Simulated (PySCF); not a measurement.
Geometry relaxation, with input and output: C2H11BFO2Si2 (charge −1)

- system: C2H11BFO2Si2, charge −1
- method: PBE0-D3(BJ)/ma-def2-SVP geometry optimisation, gas phase (PySCF 2.14.0)

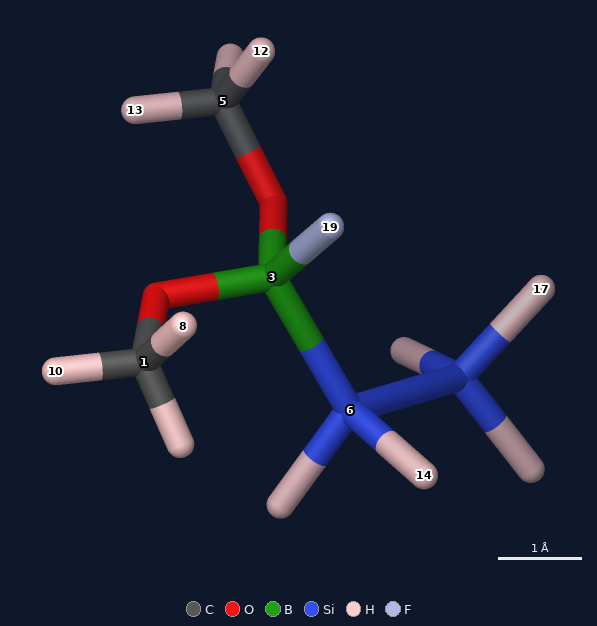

Figure 1. The starting structure (stick view, seen at a tilt; atoms are numbered from 1 in the order of the input).

## Input file
```
{"job": {"xc": "PBE0", "basis": "ma-def2-SVP", "d3": "d3bj", "grid": 1, "kind": "geom"}, "charge": -1, "multiplicity": 1}
C     -2.770907    -0.177686     0.589969
O     -1.730256     0.609361     0.142791
B     -0.381440     0.257989     0.668904
O      0.616177     1.203770     0.161586
C      0.410030     2.558665     0.393151
Si     0.322945    -1.503134     0.046679
Si     2.570465    -1.494813    -0.451005
H     -2.895319    -0.117625     1.682172
H     -2.615391    -1.241775     0.334002
H     -3.696458     0.166730     0.112387
H      1.236330     3.113983    -0.067235
H      0.388880     2.781783     1.469690
H     -0.538833     2.896387    -0.043617
H      0.183894    -2.730710     0.899416
H     -0.277003    -2.093717    -1.194465
H      3.188019    -2.812426    -0.732677
H      3.485174    -0.996703     0.590667
H      3.004015    -0.745550    -1.643161
F     -0.439814     0.336036     2.118261
```

The first line tells a small driver script what to run in PySCF; the rest is the geometry in Å.

Run on 1 CPU thread, shared host.

Launched with:
```bash
OMP_NUM_THREADS=1 python <driver script> task.json out
```

## The program's output
```
step   0  E = -936.06309843  max force = 0.038399
step   1  E = -936.07110964  max force = 0.009523
step   2  E = -936.07145694  max force = 0.003818
step   3  E = -936.07154575  max force = 0.001772
step   4  E = -936.07157539  max force = 0.000734
step   5  E = -936.07158596  max force = 0.000857
step   6  E = -936.07159215  max force = 0.000909
step   7  E = -936.07159375  max force = 0.000676
step   8  E = -936.07159624  max force = 0.000279
optimisation converged
```

## Trajectory as extended XYZ (Å, eV, eV/Å), 9 frames, from step=0 to step=8
```
19
Properties=species:S:1:pos:R:3:forces:R:3 step=0 energy=-25471.57431
C    -2.7709   -0.1777    0.5900    0.2902   0.2368  -0.0952
O    -1.7303    0.6094    0.1428    0.9458  -0.1631   0.1825
B    -0.3814    0.2580    0.6689   -0.6428   1.9745   0.2417
O     0.6162    1.2038    0.1616   -0.2801  -0.3935   0.0307
C     0.4100    2.5587    0.3931   -0.0151  -0.5110  -0.0461
Si    0.3230   -1.5031    0.0467   -0.1637  -1.2002  -0.2219
Si    2.5705   -1.4948   -0.4510    0.3831  -0.0149  -0.0662
H    -2.8953   -0.1176    1.6822   -0.1017  -0.0365   0.2562
H    -2.6154   -1.2418    0.3340   -0.0983  -0.2719  -0.0447
H    -3.6965    0.1667    0.1124   -0.3249  -0.0388  -0.0863
H     1.2363    3.1140   -0.0672    0.1602   0.2259  -0.0785
H     0.3889    2.7818    1.4697   -0.0014   0.1588   0.2601
H    -0.5388    2.8964   -0.0436   -0.2406   0.2011  -0.1022
H     0.1839   -2.7307    0.8994    0.0621  -0.1291   0.3666
H    -0.2770   -2.0937   -1.1945   -0.0889   0.0879  -0.3879
H     3.1880   -2.8124   -0.7327   -0.0114  -0.6546  -0.0778
H     3.4852   -0.9967    0.5907    0.1829   0.2955   0.5799
H     3.0040   -0.7456   -1.6432   -0.0778   0.4299  -0.5156
F    -0.4398    0.3360    2.1183    0.0224  -0.1971  -0.1952
19
Properties=species:S:1:pos:R:3:forces:R:3 step=1 energy=-25471.79231
C    -2.7166   -0.1766    0.7582   -0.0120  -0.0224   0.0264
O    -1.7009    0.6366    0.2984   -0.4897   0.0476  -0.1813
B    -0.3506    0.3146    0.6413    0.3246  -0.1462   0.3200
O     0.5606    1.2549    0.0522    0.1235   0.1724   0.0015
C     0.3375    2.5985    0.3238    0.0114   0.0542  -0.0339
Si    0.3094   -1.5712   -0.0392   -0.1104  -0.0768  -0.0011
Si    2.6021   -1.5432   -0.5215    0.0449  -0.0506  -0.0358
H    -2.8140   -0.1577    1.8637    0.0107  -0.0053  -0.0314
H    -2.5708   -1.2429    0.4667    0.0155   0.0637   0.0130
H    -3.6809    0.1534    0.3247    0.0522  -0.0050   0.0269
H     1.1432    3.1978   -0.1418   -0.0331  -0.0203   0.0186
H     0.3408    2.8157    1.4119    0.0065  -0.0151  -0.0221
H    -0.6321    2.9547   -0.0808    0.0341  -0.0274   0.0167
H     0.1856   -2.7488    0.9069   -0.0112  -0.0306  -0.0013
H    -0.2964   -2.1118   -1.3210    0.0298  -0.0255  -0.0281
H     3.1756   -2.9167   -0.8055    0.0210   0.0644  -0.0050
H     3.4443   -0.9978    0.6008   -0.0165  -0.0119  -0.0313
H     2.9351   -0.7236   -1.7397    0.0142  -0.0138   0.0307
F    -0.2124    0.2717    2.0870   -0.0154   0.0488  -0.0825
19
Properties=species:S:1:pos:R:3:forces:R:3 step=2 energy=-25471.80176
C    -2.7193   -0.1759    0.7644    0.0188  -0.0176   0.0369
O    -1.7136    0.6367    0.2853   -0.0415   0.0405  -0.1082
B    -0.3510    0.3171    0.6397    0.1355   0.0180   0.1963
O     0.5684    1.2629    0.0582   -0.0265  -0.0194   0.0194
C     0.3420    2.6067    0.3245   -0.0178  -0.0021  -0.0062
Si    0.3033   -1.5799   -0.0454   -0.0679  -0.0227  -0.0135
Si    2.6023   -1.5529   -0.5218    0.0017  -0.0158  -0.0088
H    -2.8068   -0.1425    1.8694   -0.0019  -0.0063   0.0018
H    -2.5638   -1.2426    0.4872   -0.0088  -0.0083   0.0006
H    -3.6879    0.1403    0.3348   -0.0003   0.0040   0.0018
H     1.1474    3.2067   -0.1377   -0.0004  -0.0057  -0.0011
H     0.3391    2.8249    1.4115    0.0051   0.0029   0.0028
H    -0.6259    2.9572   -0.0856    0.0009  -0.0008   0.0058
H     0.1689   -2.7650    0.8922   -0.0053   0.0001  -0.0094
H    -0.2888   -2.1154   -1.3371    0.0158  -0.0015   0.0002
H     3.1894   -2.9152   -0.8161    0.0131   0.0098  -0.0080
H     3.4373   -1.0136    0.6061    0.0030   0.0002   0.0035
H     2.9432   -0.7216   -1.7278    0.0017   0.0039   0.0025
F    -0.2245    0.2799    2.0843   -0.0253   0.0206  -0.1163
19
Properties=species:S:1:pos:R:3:forces:R:3 step=3 energy=-25471.80417
C    -2.7118   -0.1724    0.7687   -0.0072   0.0063   0.0263
O    -1.7111    0.6375    0.2735    0.0409  -0.0141  -0.0453
B    -0.3473    0.3179    0.6417    0.0335   0.0495   0.0911
O     0.5744    1.2635    0.0650   -0.0227  -0.0422   0.0086
C     0.3407    2.6072    0.3245   -0.0074  -0.0027  -0.0058
Si    0.2961   -1.5840   -0.0512   -0.0133  -0.0027  -0.0154
Si    2.5999   -1.5599   -0.5192   -0.0097   0.0019   0.0061
H    -2.7935   -0.1264    1.8736    0.0017  -0.0029   0.0023
H    -2.5564   -1.2423    0.5044   -0.0027  -0.0120  -0.0076
H    -3.6833    0.1366    0.3412   -0.0129   0.0021  -0.0040
H     1.1433    3.2079   -0.1406    0.0057   0.0054  -0.0037
H     0.3367    2.8313    1.4103    0.0037   0.0030   0.0064
H    -0.6286    2.9503   -0.0876   -0.0050   0.0008   0.0031
H     0.1490   -2.7769    0.8744   -0.0005   0.0012  -0.0045
H    -0.2858   -2.1072   -1.3522    0.0002   0.0088   0.0043
H     3.1947   -2.9146   -0.8294    0.0052  -0.0083  -0.0065
H     3.4300   -1.0329    0.6180    0.0050  -0.0006   0.0089
H     2.9470   -0.7126   -1.7118   -0.0044   0.0071  -0.0039
F    -0.2344    0.2847    2.0829   -0.0101  -0.0005  -0.0605
19
Properties=species:S:1:pos:R:3:forces:R:3 step=4 energy=-25471.80498
C    -2.7087   -0.1685    0.7717   -0.0059   0.0128   0.0053
O    -1.7068    0.6352    0.2666    0.0377  -0.0291   0.0057
B    -0.3440    0.3167    0.6472   -0.0309   0.0218   0.0024
O     0.5801    1.2592    0.0722   -0.0019  -0.0153   0.0048
C     0.3432    2.6042    0.3225   -0.0022   0.0001  -0.0052
Si    0.2910   -1.5858   -0.0552    0.0192  -0.0007  -0.0073
Si    2.5974   -1.5626   -0.5151   -0.0059   0.0063   0.0067
H    -2.7866   -0.1143    1.8764    0.0021  -0.0002  -0.0008
H    -2.5569   -1.2412    0.5150   -0.0014  -0.0038  -0.0064
H    -3.6813    0.1392    0.3449   -0.0016   0.0034  -0.0024
H     1.1424    3.2040   -0.1502    0.0018   0.0013  -0.0015
H     0.3429    2.8367    1.4067    0.0037   0.0017   0.0040
H    -0.6288    2.9410   -0.0881   -0.0025   0.0004   0.0025
H     0.1343   -2.7877    0.8567    0.0010  -0.0023  -0.0010
H    -0.2857   -2.0924   -1.3644   -0.0076   0.0093   0.0008
H     3.1960   -2.9114   -0.8448   -0.0015  -0.0062  -0.0031
H     3.4247   -1.0518    0.6322    0.0012  -0.0042   0.0040
H     2.9474   -0.6966   -1.6937   -0.0040   0.0037  -0.0008
F    -0.2411    0.2841    2.0852   -0.0015   0.0009  -0.0078
19
Properties=species:S:1:pos:R:3:forces:R:3 step=5 energy=-25471.80527
C    -2.7092   -0.1638    0.7732   -0.0025   0.0108  -0.0079
O    -1.7030    0.6331    0.2655    0.0171  -0.0223   0.0198
B    -0.3422    0.3141    0.6524   -0.0441   0.0007  -0.0342
O     0.5835    1.2542    0.0778    0.0142   0.0054   0.0045
C     0.3459    2.6005    0.3211    0.0007  -0.0008  -0.0053
Si    0.2896   -1.5873   -0.0576    0.0215  -0.0009   0.0028
Si    2.5968   -1.5638   -0.5119   -0.0009   0.0044   0.0010
H    -2.7851   -0.1080    1.8779    0.0014  -0.0001  -0.0007
H    -2.5647   -1.2378    0.5169   -0.0004   0.0018  -0.0031
H    -3.6803    0.1497    0.3470    0.0006   0.0016   0.0011
H     1.1416    3.1984   -0.1600   -0.0005   0.0002   0.0000
H     0.3518    2.8402    1.4038    0.0030  -0.0003   0.0018
H    -0.6290    2.9332   -0.0860    0.0000  -0.0006   0.0030
H     0.1278   -2.7970    0.8432    0.0003  -0.0023  -0.0010
H    -0.2863   -2.0793   -1.3723   -0.0068   0.0061  -0.0012
H     3.1952   -2.9090   -0.8578   -0.0039  -0.0017  -0.0013
H     3.4228   -1.0683    0.6433   -0.0011  -0.0049   0.0010
H     2.9484   -0.6830   -1.6792   -0.0008   0.0011   0.0022
F    -0.2442    0.2816    2.0890    0.0023   0.0017   0.0176
19
Properties=species:S:1:pos:R:3:forces:R:3 step=6 energy=-25471.80544
C    -2.7116   -0.1575    0.7736    0.0035   0.0021  -0.0105
O    -1.6994    0.6321    0.2666   -0.0074  -0.0028   0.0163
B    -0.3412    0.3109    0.6581   -0.0313  -0.0155  -0.0468
O     0.5876    1.2485    0.0843    0.0185   0.0140   0.0062
C     0.3509    2.5963    0.3202    0.0008  -0.0019  -0.0030
Si    0.2887   -1.5882   -0.0604    0.0112   0.0010   0.0107
Si    2.5963   -1.5657   -0.5084    0.0025   0.0005  -0.0051
H    -2.7843   -0.1049    1.8787   -0.0002  -0.0003  -0.0006
H    -2.5775   -1.2319    0.5127   -0.0003   0.0046  -0.0002
H    -3.6808    0.1665    0.3507    0.0027   0.0013   0.0022
H     1.1417    3.1915   -0.1720   -0.0016  -0.0006   0.0010
H     0.3661    2.8438    1.4013    0.0020  -0.0009   0.0004
H    -0.6280    2.9249   -0.0806    0.0016  -0.0003   0.0029
H     0.1212   -2.8073    0.8269   -0.0010  -0.0010  -0.0013
H    -0.2878   -2.0622   -1.3813   -0.0023   0.0004  -0.0027
H     3.1913   -2.9076   -0.8738   -0.0041   0.0018  -0.0005
H     3.4213   -1.0914    0.6566   -0.0021  -0.0038  -0.0005
H     2.9522   -0.6679   -1.6613    0.0030  -0.0006   0.0040
F    -0.2473    0.2780    2.0941    0.0046   0.0019   0.0275
19
Properties=species:S:1:pos:R:3:forces:R:3 step=7 energy=-25471.80548
C    -2.7139   -0.1513    0.7727    0.0027  -0.0052  -0.0059
O    -1.6973    0.6339    0.2686   -0.0152   0.0119   0.0056
B    -0.3412    0.3090    0.6616   -0.0071  -0.0164  -0.0348
O     0.5913    1.2450    0.0897    0.0111   0.0106   0.0067
C     0.3560    2.5936    0.3213    0.0001  -0.0010  -0.0004
Si    0.2874   -1.5881   -0.0634   -0.0017   0.0044   0.0105
Si    2.5957   -1.5695   -0.5058    0.0027  -0.0026  -0.0063
H    -2.7830   -0.1060    1.8783   -0.0007  -0.0001  -0.0008
H    -2.5887   -1.2248    0.5036   -0.0003   0.0040   0.0006
H    -3.6816    0.1832    0.3549    0.0015   0.0007   0.0013
H     1.1424    3.1869   -0.1804   -0.0010  -0.0006   0.0014
H     0.3806    2.8463    1.4011    0.0012  -0.0012   0.0002
H    -0.6263    2.9201   -0.0725    0.0020  -0.0002   0.0024
H     0.1141   -2.8145    0.8128   -0.0018   0.0007  -0.0008
H    -0.2894   -2.0475   -1.3894    0.0022  -0.0040  -0.0027
H     3.1846   -2.9097   -0.8870   -0.0029   0.0024  -0.0009
H     3.4196   -1.1153    0.6679   -0.0015  -0.0022  -0.0002
H     2.9587   -0.6582   -1.6457    0.0043  -0.0005   0.0038
F    -0.2494    0.2747    2.0979    0.0042  -0.0006   0.0205
19
Properties=species:S:1:pos:R:3:forces:R:3 step=8 energy=-25471.80555
C    -2.7149   -0.1477    0.7709    0.0004  -0.0069   0.0003
O    -1.6969    0.6376    0.2700   -0.0106   0.0143  -0.0029
B    -0.3417    0.3093    0.6615    0.0097  -0.0076  -0.0128
O     0.5932    1.2449    0.0920    0.0006   0.0020   0.0061
C     0.3595    2.5937    0.3242   -0.0008   0.0003   0.0011
Si    0.2859   -1.5869   -0.0661   -0.0084   0.0058   0.0043
Si    2.5947   -1.5737   -0.5050    0.0010  -0.0036  -0.0032
H    -2.7818   -0.1091    1.8768   -0.0007   0.0001  -0.0011
H    -2.5934   -1.2197    0.4948   -0.0004   0.0019  -0.0001
H    -3.6824    0.1924    0.3571    0.0004   0.0009  -0.0004
H     1.1439    3.1865   -0.1810    0.0002  -0.0005   0.0013
H     0.3889    2.8466    1.4039    0.0009  -0.0009   0.0007
H    -0.6243    2.9204   -0.0655    0.0014   0.0000   0.0020
H     0.1086   -2.8157    0.8059   -0.0020   0.0014   0.0000
H    -0.2907   -2.0409   -1.3942    0.0042  -0.0051  -0.0018
H     3.1778   -2.9145   -0.8922   -0.0013   0.0012  -0.0016
H     3.4179   -1.1301    0.6732   -0.0004  -0.0015   0.0005
H     2.9649   -0.6578   -1.6387    0.0033   0.0007   0.0023
F    -0.2498    0.2726    2.0986    0.0026  -0.0026   0.0055
```

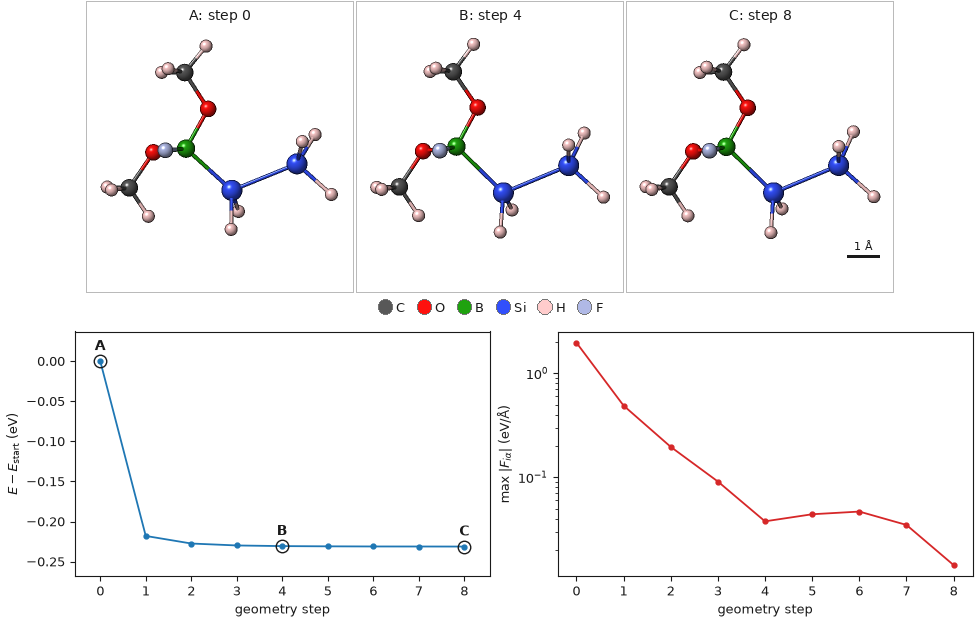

Figure 2. Frames of the relaxation (ball-and-stick view, seen at a tilt) above the curves, on which the letters mark them (steps are counted from 0).

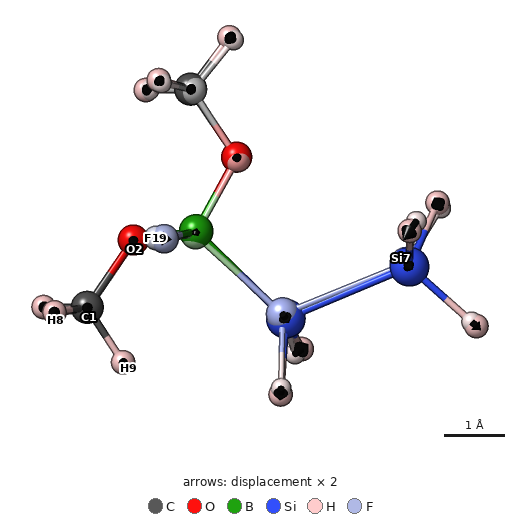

Figure 3. Start (faint) and end (solid) with the displacements as black arrows, magnified 2 times (ball-and-stick view, seen at a tilt). The two geometries are laid on each other by the best rigid fit. The atom that moves furthest after the best rigid fit is H17 (0.26 Å). By element the largest moves are H 0.26 Å, F 0.14 Å, Si 0.13 Å, C 0.09 Å, O 0.07 Å, B 0.06 Å. Among the contacts that change: B3–Si6 1.996 → 2.126 Å, Si6–Si7 2.302 → 2.350 Å, O2–B3 1.490 → 1.448 Å, Si7–H17 1.473 → 1.504 Å. Among the angles that change: H14–Si6–H15 96.4° → 102.5°, Si6–Si7–H18 117.7° → 112.7°, Si6–B3–F19 111.9° → 107.5°. Over 8 geometry steps the energy falls by 0.231 eV. Largest force component: 2 eV/Å at the start, 0.014 eV/Å at the end. (Atoms are counted from 1 in the order of the input.)

## Summary

```json
{"quantity": "outcome", "value": "converged"}
{"quantity": "total energy", "value": "−936.071596 hartree"}
{"quantity": "point group", "value": "C1"}
{"quantity": "wall time", "value": "3.1 min"}
{"quantity": "peak memory", "value": "0.92 GiB"}
```

Hardware: one thread of Arm Neoverse V1. The machine was shared with other jobs.
